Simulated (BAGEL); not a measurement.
# CH4S3 (SMILES CSSS) at HF/cc-pVDZ (density fitting with qzvpp-jkfit)

Aim: the vertical singlet–triplet gap of CH4S3 at HF/cc-pVDZ (density fitting with qzvpp-jkfit), from 2 runs. 

Program for the calculation: BAGEL 1.2.2.

### 1 The system as given

CH4S3: 8 atoms, total charge 0, spin state singlet. SMILES: `CSSS`. Geometry: relaxed at PBE0-D4/def2-TZVP. This is one conformer, not always the lowest.

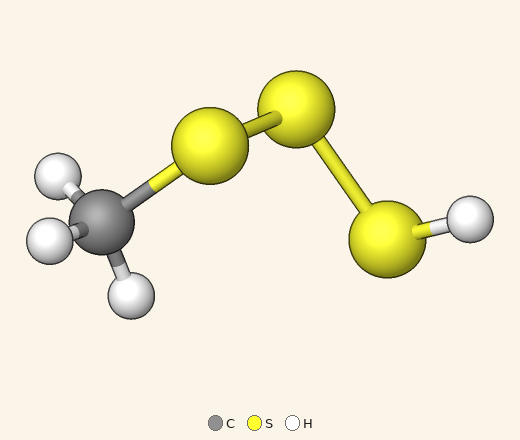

The structure, seen from a chosen angle (carbon grey, sulfur yellow, hydrogen white).

### 2 A single-point energy at HF/cc-pVDZ (density fitting with qzvpp-jkfit)

Contents of job.json:

```json
{ "bagel": [

{
  "title": "molecule",
  "basis": "cc-pvdz.json",
  "df_basis": "qzvpp-jkfit",
  "angstrom": "true",
  "geometry": [
    { "atom": "C", "xyz": [   -0.366300,    1.334000,   -0.435400 ] },
    { "atom": "S", "xyz": [    0.853800,    0.635100,    0.690700 ] },
    { "atom": "S", "xyz": [    1.307800,   -1.140400,   -0.181900 ] },
    { "atom": "S", "xyz": [   -0.177000,   -2.476100,    0.306200 ] },
    { "atom": "H", "xyz": [    0.045200,    1.431600,   -1.439100 ] },
    { "atom": "H", "xyz": [   -0.615700,    2.322700,   -0.044000 ] },
    { "atom": "H", "xyz": [   -1.264900,    0.717100,   -0.447100 ] },
    { "atom": "H", "xyz": [    0.309100,   -2.881100,    1.494900 ] }
  ]
},
{
  "title": "hf"
},
{
  "title": "print",
  "file": "orbitals.molden",
  "orbitals": "true"
}

]}
```

The basis set cc-pVDZ is read from a file made from the Basis Set Exchange's data (not shown).

Started as:

```
$ BAGEL_NUM_THREADS=1 BAGEL job.json > job.out
```

Log:

```text
* using 1 threads per process

  ===============================================================
  ===============================================================

  *** Geometry ***

  { "atom" : "C", "xyz" : [     -0.692207,      2.520895,     -0.822787 ] },
  { "atom" : "S", "xyz" : [      1.613448,      1.200165,      1.305234 ] },
  { "atom" : "S", "xyz" : [      2.471384,     -2.155044,     -0.343741 ] },
  { "atom" : "S", "xyz" : [     -0.334482,     -4.679151,      0.578634 ] },
  { "atom" : "H", "xyz" : [      0.085416,      2.705332,     -2.719505 ] },
  { "atom" : "H", "xyz" : [     -1.163504,      4.389267,     -0.083148 ] },
  { "atom" : "H", "xyz" : [     -2.390315,      1.355123,     -0.844897 ] },
  { "atom" : "H", "xyz" : [      0.584114,     -5.444490,      2.824952 ] },

  Number of auxiliary basis functions:      531

  Since a DF basis is specified, we compute 2- and 3-index integrals:
    o Being stored without compression. Storage requirement is 0.033 GB

  Number of basis functions:       88
  Number of electrons      :       58

    * METHOD: MOLECULE                             0.30

  *** RHF ***

  === Nuclear Repulsion ===
   278.6670297060

      * DIIS with orbital gradients will be used.

  === RHF iteration (cc-pvdz.json) ===
      0      -1232.69424943          0.01086219           0.10
      1      -1232.77307455          0.00485137           0.10
      2      -1232.78908119          0.00139947           0.10
      3      -1232.79100478          0.00023670           0.09
      4      -1232.79107163          0.00006670           0.09
      5      -1232.79108109          0.00002607           0.10
      6      -1232.79108257          0.00000934           0.10
      7      -1232.79108278          0.00000282           0.10
      8      -1232.79108280          0.00000097           0.10
      9      -1232.79108280          0.00000025           0.10
     10      -1232.79108280          0.00000009           0.09
     11      -1232.79108280          0.00000003           0.09
     12      -1232.79108280          0.00000001           0.09
     13      -1232.79108280          0.00000000           0.09
    * SCF iteration converged.

    * Permanent dipole moment:
           (    0.400962,    -0.272404,    -0.047605) a.u.

    * METHOD: HF                                   1.53

    * METHOD: PRINT                                0.02

  ===============================================================
```

Run time: 2 s. Hardware: 1 thread of Arm Neoverse V1, shared host; peak memory 0.14 GiB.

### 3 The triplet, same level

Contents of job.json:

```json
{ "bagel": [

{
  "title": "molecule",
  "basis": "cc-pvdz.json",
  "df_basis": "qzvpp-jkfit",
  "angstrom": true,
  "geometry": [
    { "atom": "C", "xyz": [      -0.366300,       1.334000,      -0.435400 ] },
    { "atom": "S", "xyz": [       0.853800,       0.635100,       0.690700 ] },
    { "atom": "S", "xyz": [       1.307800,      -1.140400,      -0.181900 ] },
    { "atom": "S", "xyz": [      -0.177000,      -2.476100,       0.306200 ] },
    { "atom": "H", "xyz": [       0.045200,       1.431600,      -1.439100 ] },
    { "atom": "H", "xyz": [      -0.615700,       2.322700,      -0.044000 ] },
    { "atom": "H", "xyz": [      -1.264900,       0.717100,      -0.447100 ] },
    { "atom": "H", "xyz": [       0.309100,      -2.881100,       1.494900 ] }
  ]
},

{ "title": "uhf", "nopen": 2 },

{ "title": "print", "file": "orbitals.molden", "orbitals": true }

]}
```

The basis set cc-pVDZ is read from a file made from the Basis Set Exchange's data (not shown).

Started as:

```
$ BAGEL_NUM_THREADS=1 BAGEL job.json > job.out
```

Log:

```text
* using 1 threads per process

  ===============================================================
  ===============================================================

  *** Geometry ***

  { "atom" : "C", "xyz" : [     -0.692207,      2.520895,     -0.822787 ] },
  { "atom" : "S", "xyz" : [      1.613448,      1.200165,      1.305234 ] },
  { "atom" : "S", "xyz" : [      2.471384,     -2.155044,     -0.343741 ] },
  { "atom" : "S", "xyz" : [     -0.334482,     -4.679151,      0.578634 ] },
  { "atom" : "H", "xyz" : [      0.085416,      2.705332,     -2.719505 ] },
  { "atom" : "H", "xyz" : [     -1.163504,      4.389267,     -0.083148 ] },
  { "atom" : "H", "xyz" : [     -2.390315,      1.355123,     -0.844897 ] },
  { "atom" : "H", "xyz" : [      0.584114,     -5.444490,      2.824952 ] },

  Number of auxiliary basis functions:      531

  Since a DF basis is specified, we compute 2- and 3-index integrals:
    o Being stored without compression. Storage requirement is 0.033 GB

  Number of basis functions:       88
  Number of electrons      :       58

    * METHOD: MOLECULE                             0.29

  *** Open-shell HF ***

  === Nuclear Repulsion ===
   278.6670297060

      * DIIS with orbital gradients will be used.

  === UHF iteration (cc-pvdz.json) ===
      0      -1232.51425653          0.01992379           0.20
      1      -1232.59850671          0.00903955           0.20
      2      -1232.61504535          0.00474681           0.20
      3      -1232.62039561          0.00104084           0.19
      4      -1232.62205535          0.00049621           0.20
      5      -1232.62267341          0.00047480           0.19
      6      -1232.62338527          0.00047811           0.19
      7      -1232.62338442          0.00047995           0.19
      8      -1232.62210004          0.00040686           0.19
      9      -1232.62222229          0.00034059           0.19
     10      -1232.62323294          0.00032021           0.19
     11      -1232.62379122          0.00025944           0.20
     12      -1232.62421487          0.00017065           0.19
     13      -1232.62456006          0.00014779           0.19
     14      -1232.62465866          0.00008866           0.19
     15      -1232.62473000          0.00008217           0.20
     16      -1232.62475536          0.00007522           0.19
     17      -1232.62475602          0.00007621           0.19
     18      -1232.62474772          0.00007158           0.20
     19      -1232.62475791          0.00006151           0.20
     20      -1232.62480632          0.00004574           0.20
     21      -1232.62484319          0.00003579           0.19
     22      -1232.62486176          0.00002389           0.20
     23      -1232.62486553          0.00001783           0.20
     24      -1232.62486772          0.00001614           0.20
     25      -1232.62486825          0.00001610           0.20
     26      -1232.62486777          0.00001515           0.20
[... 32 lines of this table left out ...]
     59      -1232.62486601          0.00000004           0.20
     60      -1232.62486601          0.00000002           0.20
     61      -1232.62486601          0.00000002           0.20
     62      -1232.62486601          0.00000002           0.20
     63      -1232.62486601          0.00000002           0.20
     64      -1232.62486601          0.00000002           0.20
     65      -1232.62486601          0.00000002           0.20
     66      -1232.62486601          0.00000002           0.20
     67      -1232.62486601          0.00000002           0.19
     68      -1232.62486601          0.00000002           0.19
     69      -1232.62486601          0.00000002           0.19
     70      -1232.62486601          0.00000001           0.19
     71      -1232.62486601          0.00000001           0.19
    * SCF iteration converged.

    * S^2 (UHF) is 2.0520

    * Permanent dipole moment:
           (    0.246048,    -0.630537,     0.092222) a.u.

    * METHOD: UHF                                 14.36

    * METHOD: PRINT                                0.02

  ===============================================================
```

It took 15 s on 1 thread of Arm Neoverse V1, shared host; peak memory 0.14 GiB.

### 4 Outcome

At HF/cc-pVDZ (density fitting with qzvpp-jkfit):

```
                                        quantity           value
                           singlet: total energy  -1232.79108 Eh
                          singlet: dipole moment          1.24 D
                            singlet: HOMO energy        -9.74 eV
                            singlet: LUMO energy         2.96 eV
                          singlet: HOMO–LUMO gap        12.70 eV
                           triplet: total energy  -1232.62487 Eh
                          triplet: dipole moment          1.74 D
                                   triplet: ⟨S²⟩           2.052
vertical energy of the triplet above the singlet        4.523 eV
```

**Reading.** At this shape the triplet lies 4.52 eV (104 kcal/mol) above the singlet.
